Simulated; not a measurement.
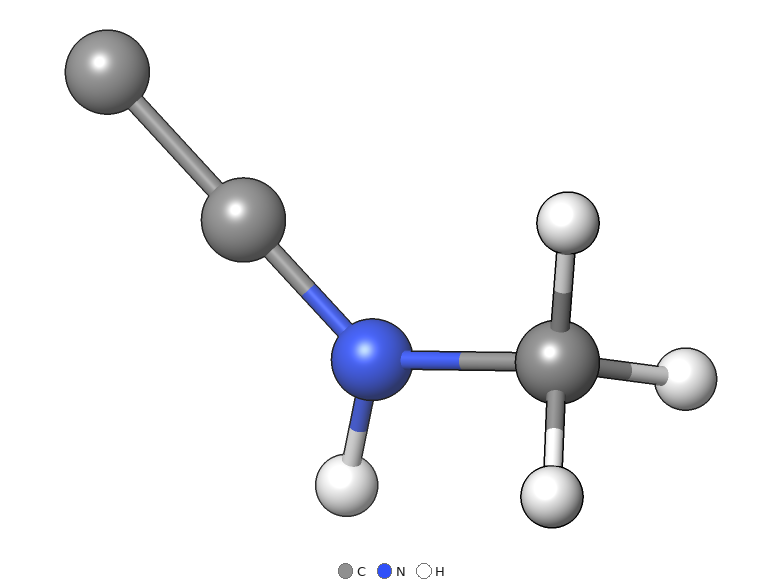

State: charge +1, singlet. Computed geometry: PBE0-D4/def2-TZVP optimisation. No frequency run is at hand to confirm it as a minimum. Properties computed with RKS B3LYP-D4/def2-TZVPP.

What does the calculation give?

The species is C3H4N(+).
- dispersion correction: −15.2 kJ/mol

The B3LYP-D4/def2-TZVPP run behind this (8 atoms in its input) took 2.6 s of wall time on 2 threads of Arm Neoverse V2. The host was shared, so the time is rough. The program was a development build.
